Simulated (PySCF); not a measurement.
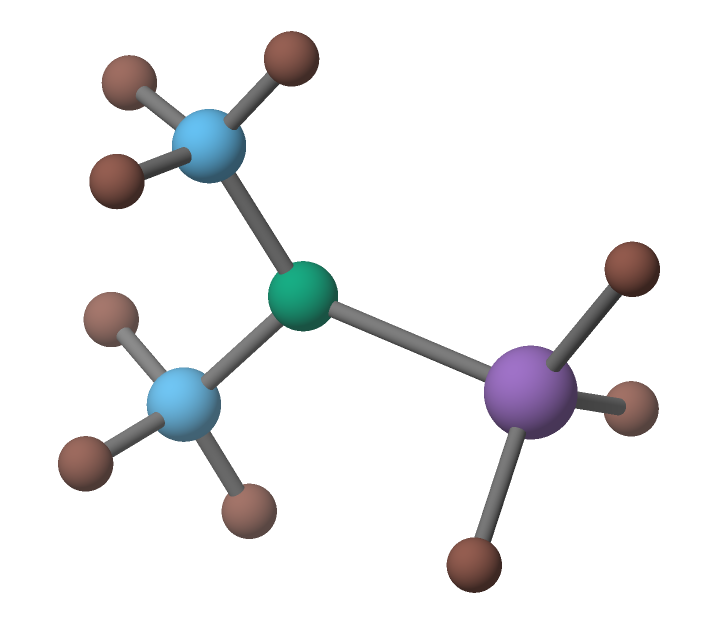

Ball-and-stick drawing of a structure. Every bond is drawn as one stick, whatever its order. Colours: carbon blue, oxygen teal, gallium purple, hydrogen brown.

Geometry: a frame of a GFN2-xTB molecular-dynamics simulation, not a minimum.

Description:

Formula C2H9GaO. As SMILES it reads `C[O+](C)[GaH3-]`. Coordination, clear cases only: 2 C tetrahedral; 1 Ga tetrahedral.

Time and hardware: the PBE0/pcSseg-1 NMR shielding run behind this (13 atoms in its input) took 32 s on one thread (processor not recorded).
